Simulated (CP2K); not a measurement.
# NEXAFS of thieno[3,2-b]thiophene from linear-response TDDFT, part 2 of 2

Aim: the absorption lines of gas-phase thieno[3,2-b]thiophene (C K edge), atom by atom, and how they depend on functional, basis and the core-level correction.

CP2K 2026.2; core excitations of thieno[3,2-b]thiophene by linear-response TDDFT with core-valence separation.

So far. Step 2 (Relaxing the start structure): The optimisation converged. Bond lengths (Å): C1–C2 1.376, C1–C8 1.423, C2–S3 1.734, S3–C4 1.731, C4–C5 1.423, C4–C8 1.405, C5–C6 1.376, C6–S7 1.734, S7–C8 1.731, C–H 1.086.

**4. GW2X correction, C K edge**

Level of this step: core excitations by linear-response TDDFT with core-valence separation, all-electron GAPW, PBEh(45%), GW2X correction of the core level (CP2K).

Changed: GW2X switched on. The orbitals of the earlier run with this functional and basis are copied in, so most of the SCF is skipped.

run.inp reads:

```
&GLOBAL
  PROJECT mol
  RUN_TYPE ENERGY
  PRINT_LEVEL LOW
  PREFERRED_DIAG_LIBRARY SCALAPACK
&END GLOBAL
&FORCE_EVAL
  &DFT
    BASIS_SET_FILE_NAME EMSL_BASIS_SETS
    POTENTIAL_FILE_NAME POTENTIAL
    AUTO_BASIS RI_XAS MEDIUM
    CHARGE 0
    &MGRID
      CUTOFF 300
      REL_CUTOFF 50
      NGRIDS 5
    &END MGRID
    &QS
      METHOD GAPW
    &END QS
    &POISSON
      PERIODIC NONE
      PSOLVER WAVELET
    &END POISSON
    &SCF
      SCF_GUESS RESTART
      EPS_SCF 1.0E-07
      MAX_SCF 60
    &END SCF
    &XC
      &XC_FUNCTIONAL
        &HYB_GGA_XC_PBEH
          _BETA 0.45
        &END HYB_GGA_XC_PBEH
      &END XC_FUNCTIONAL
      &HF
        FRACTION 0.45
        &MEMORY
          MAX_MEMORY 3600
        &END MEMORY
      &END HF
    &END XC
    &XAS_TDP
      &DONOR_STATES
        DEFINE_EXCITED BY_INDEX
        ATOM_LIST 1 2 4
        STATE_TYPES 1s 1s 1s
        N_SEARCH 16
        LOCALIZE
      &END DONOR_STATES
      TAMM_DANCOFF T
      N_EXCITED 30
      GRID C 150 200
      &KERNEL
        RI_REGION 3
        &XC_FUNCTIONAL
          &HYB_GGA_XC_PBEH
            _BETA 0.45
          &END HYB_GGA_XC_PBEH
        &END XC_FUNCTIONAL
        &EXACT_EXCHANGE
          FRACTION 0.45
        &END EXACT_EXCHANGE
      &END KERNEL
      &GW2X
      &END GW2X
    &END XAS_TDP
    &LOCALIZE
    &END LOCALIZE
  &END DFT
  &SUBSYS
    &CELL
      ABC 15 15 15
      PERIODIC NONE
    &END CELL
    &TOPOLOGY
      &CENTER_COORDINATES
      &END CENTER_COORDINATES
    &END TOPOLOGY
    &COORD
      C     1.594872   -0.140956    0.872635
      C     2.267949    0.021757   -0.316043
      S     1.214134    0.227397   -1.677156
      C    -0.187056    0.097511   -0.669914
      C    -1.594872    0.140956   -0.872635
      C    -2.267949   -0.021757    0.316043
      S    -1.214134   -0.227397    1.677156
      C     0.187056   -0.097511    0.669914
      H     2.090591   -0.282143    1.829935
      H     3.342763    0.034562   -0.472049
      H    -2.090591    0.282143   -1.829935
      H    -3.342763   -0.034562    0.472049
    &END COORD
    &KIND C
      BASIS_SET aug-cc-pVDZ
      POTENTIAL ALL
    &END KIND
    &KIND S
      BASIS_SET aug-cc-pVDZ
      POTENTIAL ALL
    &END KIND
    &KIND H
      BASIS_SET aug-cc-pVDZ
      POTENTIAL ALL
    &END KIND
  &END SUBSYS
&END FORCE_EVAL
```

The run is started by

```sh
$ OMP_NUM_THREADS=2 cp2k.psmp -i run.inp -o run.out
```

Numbers of over 12 decimals in the logs are rounded to 6 here.

What it wrote:

```text
 [... SCF ...]
 Total energy:                                             -1026.973315
 [...]
  # Start of calculations for donor state of type 1s for atom   2 of kind C
    The following localized MO(s) have been associated with the donor state(s)
    based on the overlap with the components of a minimal STO basis:
                                             Spin   MO index     overlap(sum)
                                                1          3          0.98194
    The next best overlap for spin 1 is 0.00000 for MO with index    1
    Mulliken population analysis retricted to the associated MO(s) yields:
                                                  Spin  MO index     charge
                                                     1         3      0.981
    - GW2X correction for donor MO with spin  1 and MO index    3:
                             iteration                convergence (eV)
                                     1                       11.185761
                                     2                        2.820444
                                     3                        0.061907
                                     4                        0.000025
      Final GW2X shift for this donor MO (eV):   5.033930
    Calculations done:
    First singlet XAS excitation energy (eV):                286.900468
    Ionization potentials for XPS (GW2X):                    292.053472
  # Start of calculations for donor state of type 1s for atom   4 of kind C
    The following localized MO(s) have been associated with the donor state(s)
    based on the overlap with the components of a minimal STO basis:
                                             Spin   MO index     overlap(sum)
                                                1          5          0.97612
    The next best overlap for spin 1 is 0.00000 for MO with index    1
    Mulliken population analysis retricted to the associated MO(s) yields:
                                                  Spin  MO index     charge
                                                     1         5      0.974
    - GW2X correction for donor MO with spin  1 and MO index    5:
                             iteration                convergence (eV)
[...]
Final GW2X shift for this donor MO (eV):   4.795309
    Calculations done:
    First singlet XAS excitation energy (eV):                287.281765
    Ionization potentials for XPS (GW2X):                    291.798704
  # Computing the RI 3-center Exchange integrals for batch    2(/   2) of 1 atoms of kind: C
  # Start of calculations for donor state of type 1s for atom   1 of kind C
    The following localized MO(s) have been associated with the donor state(s)
    based on the overlap with the components of a minimal STO basis:
                                             Spin   MO index     overlap(sum)
                                                1          7          0.97920
    The next best overlap for spin 1 is 0.00000 for MO with index    1
    Mulliken population analysis retricted to the associated MO(s) yields:
                                                  Spin  MO index     charge
                                                     1         7      0.978
    - GW2X correction for donor MO with spin  1 and MO index    7:
                             iteration                convergence (eV)
[...]
3                        0.035573
                                     4                        0.000008
      Final GW2X shift for this donor MO (eV):   5.499738
    Calculations done:
    First singlet XAS excitation energy (eV):                287.343471
    Ionization potentials for XPS (GW2X):                    292.016475
  !===========================================================================!
  !     End of TDDFPT driven X-rays absorption spectroscopy calculations      !
  !===========================================================================!
 ENERGY| Total FORCE_EVAL ( QS ) energy [hartree]          -1024.577623
```

The job ended after 64 s (2 threads of Arm Neoverse V1, shared host; peak memory 3.4 GiB).

The closing ENERGY line (-1024.578 Ha) differs from the SCF total energy (-1026.973 Ha); it is printed after the GW2X step and isn't used here.

Against PBEh(45%) in aug-cc-pVDZ, the leading lines move by +5.50 eV (C1, to 287.34), +5.03 eV (C2, to 286.90) and +4.79 eV (C4, to 287.28).

```
atom  GW2X shift (eV)  core ionisation energy (eV)  leading line (eV)  term value (eV)
  C1             5.50                       292.02             287.34             4.68
  C2             5.03                       292.05             286.90             5.15
  C4             4.80                       291.80             287.28             4.52
```

**5. Another basis, C K edge**

Changed: basis from aug-cc-pVDZ to 6-31G*.

run.inp reads:

```
&GLOBAL
  PROJECT mol
  RUN_TYPE ENERGY
  PRINT_LEVEL LOW
  PREFERRED_DIAG_LIBRARY SCALAPACK
&END GLOBAL
&FORCE_EVAL
  &DFT
    BASIS_SET_FILE_NAME EMSL_BASIS_SETS
    POTENTIAL_FILE_NAME POTENTIAL
    AUTO_BASIS RI_XAS MEDIUM
    CHARGE 0
    &MGRID
      CUTOFF 300
      REL_CUTOFF 50
      NGRIDS 5
    &END MGRID
    &QS
      METHOD GAPW
    &END QS
    &POISSON
      PERIODIC NONE
      PSOLVER WAVELET
    &END POISSON
    &SCF
      SCF_GUESS ATOMIC
      EPS_SCF 1.0E-07
      MAX_SCF 60
    &END SCF
    &XC
      &XC_FUNCTIONAL
        &HYB_GGA_XC_PBEH
          _BETA 0.45
        &END HYB_GGA_XC_PBEH
      &END XC_FUNCTIONAL
      &HF
        FRACTION 0.45
        &MEMORY
          MAX_MEMORY 3600
        &END MEMORY
      &END HF
    &END XC
    &XAS_TDP
      &DONOR_STATES
        DEFINE_EXCITED BY_INDEX
        ATOM_LIST 1 2 4
        STATE_TYPES 1s 1s 1s
        N_SEARCH 16
        LOCALIZE
      &END DONOR_STATES
      TAMM_DANCOFF T
      N_EXCITED 30
      GRID C 150 200
      &KERNEL
        RI_REGION 3
        &XC_FUNCTIONAL
          &HYB_GGA_XC_PBEH
            _BETA 0.45
          &END HYB_GGA_XC_PBEH
        &END XC_FUNCTIONAL
        &EXACT_EXCHANGE
          FRACTION 0.45
        &END EXACT_EXCHANGE
      &END KERNEL
    &END XAS_TDP
    &LOCALIZE
    &END LOCALIZE
  &END DFT
  &SUBSYS
    &CELL
      ABC 15 15 15
      PERIODIC NONE
    &END CELL
    &TOPOLOGY
      &CENTER_COORDINATES
      &END CENTER_COORDINATES
    &END TOPOLOGY
    &COORD
      C     1.594872   -0.140956    0.872635
      C     2.267949    0.021757   -0.316043
      S     1.214134    0.227397   -1.677156
      C    -0.187056    0.097511   -0.669914
      C    -1.594872    0.140956   -0.872635
      C    -2.267949   -0.021757    0.316043
      S    -1.214134   -0.227397    1.677156
      C     0.187056   -0.097511    0.669914
      H     2.090591   -0.282143    1.829935
      H     3.342763    0.034562   -0.472049
      H    -2.090591    0.282143   -1.829935
      H    -3.342763   -0.034562    0.472049
    &END COORD
    &KIND C
      BASIS_SET 6-31G*
      POTENTIAL ALL
    &END KIND
    &KIND S
      BASIS_SET 6-31G*
      POTENTIAL ALL
    &END KIND
    &KIND H
      BASIS_SET 6-31G*
      POTENTIAL ALL
    &END KIND
  &END SUBSYS
&END FORCE_EVAL
```

What it wrote:

```text
 [... SCF ...]
 Total energy:                                             -1026.896283
 [...]
  # Start of calculations for donor state of type 1s for atom   2 of kind C
    The following localized MO(s) have been associated with the donor state(s)
    based on the overlap with the components of a minimal STO basis:
                                             Spin   MO index     overlap(sum)
                                                1          6          0.99783
[...]
Mulliken population analysis retricted to the associated MO(s) yields:
                                                  Spin  MO index     charge
                                                     1         8      0.998
    Calculations done:
    First singlet XAS excitation energy (eV):                281.889400
  !===========================================================================!
  !     End of TDDFPT driven X-rays absorption spectroscopy calculations      !
  !===========================================================================!
 ENERGY| Total FORCE_EVAL ( QS ) energy [hartree]          -1026.896283
```

Elapsed: 63 s, on 2 threads; peak memory 1.9 GiB; 1.7 min of CPU time.

Against PBEh(45%) in aug-cc-pVDZ, the leading lines move by +0.05 eV (C1, to 281.89), -0.04 eV (C2, to 281.83) and +0.04 eV (C4, to 282.53). The next line of C1 over the strength cut lies 2.44 eV higher, against 2.37.

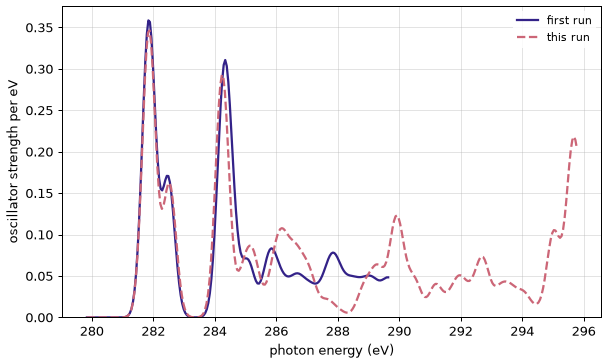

This run beside the first.

**6. The C K edge level by level**

```
           level  exact exchange (%)  C1 (eV)  C2 (eV)  C4 (eV)
       PBEh(45%)                  45   281.84   281.87   282.49
PBEh(45%) + GW2X                  45   287.34   286.90   287.28
```

Leading lines.

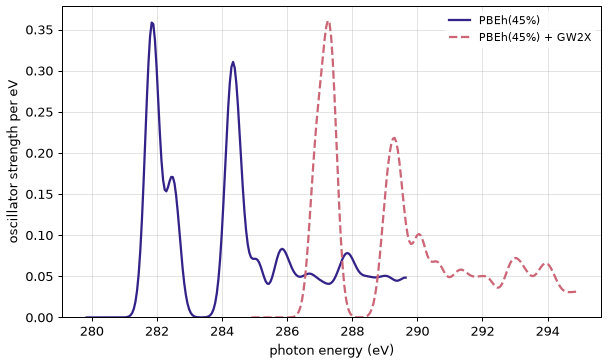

The spectrum at each level.

**7. Results**

```json
{
 "C 1s ionisation energy, PBEh(45%) + GW2X": "C1 292.02, C2 292.05 and C4 291.80 eV",
 "C K edge, leading lines, PBEh(45%) + GW2X": "C1 287.34 eV, C2 286.90 eV and C4 287.28 eV"
}
```

What this shows: At PBEh(45%) + GW2X the leading lines run from C2 (bonded to C, S and H) to C1 (bonded to 2 C and H) over 0.44 eV. Lines are vertical, at one geometry, with no vibrational structure. GW2X ionisation energies and lines can be off by 1 to 2 eV either way, and a good line position may hide errors that cancel. These values hold no scalar relativity, about 0.1 eV for C 1s. Rydberg lines, and the discretised continuum above threshold, depend on the basis and the box.

[Banner, clock and machine lines of the logs are left out without a mark of their own.]

[Logs are printed without paths, hosts, clocks, repeated set-up lines and the standing remarks that a program may print on its own settings, such as how far it seeks lower states.]

[Hosts, paths, dates, database ids (printed as entryN), source tags and the programs' standing remarks are cut or masked in the printed files.]
